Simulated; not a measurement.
System: CoBr₃, space group Pm-3m (No. 221) (cell built by us, not taken from a database).

Starting cell:
```
CELL_PARAMETERS angstrom
5.11879 0.00000 0.00000
0.00000 5.11879 0.00000
0.00000 0.00000 5.11879
ATOMIC_POSITIONS crystal
Co 0.00000 0.00000 0.00000
Br 0.50000 0.00000 0.00000
Br 0.00000 0.00000 0.50000
Br 0.00000 0.50000 0.00000
```

One of the inputs:
```
crystal:
  lattice:
    - [5.1187898058, 0.0, 0.0]
    - [0.0, 5.1187898058, 0.0]
    - [0.0, 0.0, 5.1187898058]
  atoms:
    - { symbol: Co, position: [0.0, 0.0, 0.0] }
    - { symbol: Br, position: [0.5, 0.0, 0.0] }
    - { symbol: Br, position: [0.0, 0.0, 0.5] }
    - { symbol: Br, position: [0.0, 0.5, 0.0] }
basis:
  ecutwfc: 420
  ecutrho_ratio: 4
kpoints:
  mp_grid: { grid: [6, 6, 6] }
hamiltonian:
  xc: pbe
  hubbard: { sites: [{ species: Co, l: d, u_eff: 3.3 }] }
scf:
  occupations: { method: gaussian, width: 0.05 }
output:
  forces: true
  stress: true
  eigenvalues: true
  populations: true
  hubbard: { sites: [{ species: Co, l: d }] }
```

Launched with:
```bash
dft run input.yaml --threads 2 --pin off --max-ram 2662MiB --backend cpu --events-out ev --progress --plain --runs-dir out
```

Computed with an electronic-structure code: plane-wave density functional theory, PAW datasets, Gaussian smearing 0.05 eV: magnetic starts at the geometry given; energies counted from the first row's state on a like mesh; signs (u up, d down) over the magnetic atoms in order. Level: PBE, collinear spin. Hubbard U_eff: Co 3.3 eV.

| setting | value |
| --- | --- |
| PAW set | soft_2 |
| wave cutoff | 420 eV |
| k mesh of first row | 6×6×6 |

Describe the result: the energy relative to the first start of each magnetic start. The cases: ferromagnetic (signs u); no spin polarisation.

Among these starts the lowest is ferromagnetic (signs u); no spin polarisation is 345 meV/atom higher.

```tsv
magnetic start	energy relative to the first start (meV/atom)	largest moment (μB)	pressure (GPa)
ferromagnetic (signs u)	0	2.526	0.00
no spin polarisation	345	0.000	-3.44
```

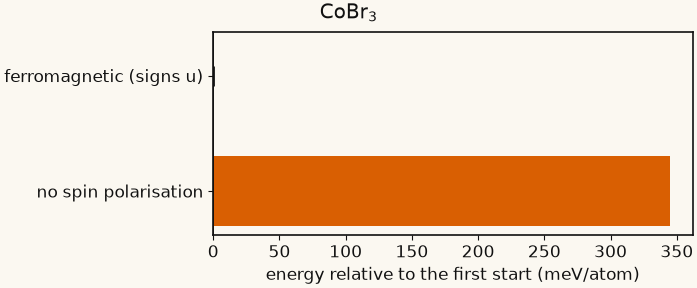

Time and hardware: of two of the runs behind this (PBE+U single point; inputs of 4 atoms), the shorter took 5.2 s of wall time and the longer 30 s, on 2 threads of Arm Neoverse V2. The hosts were shared, so the times are rough. The program was a development build.
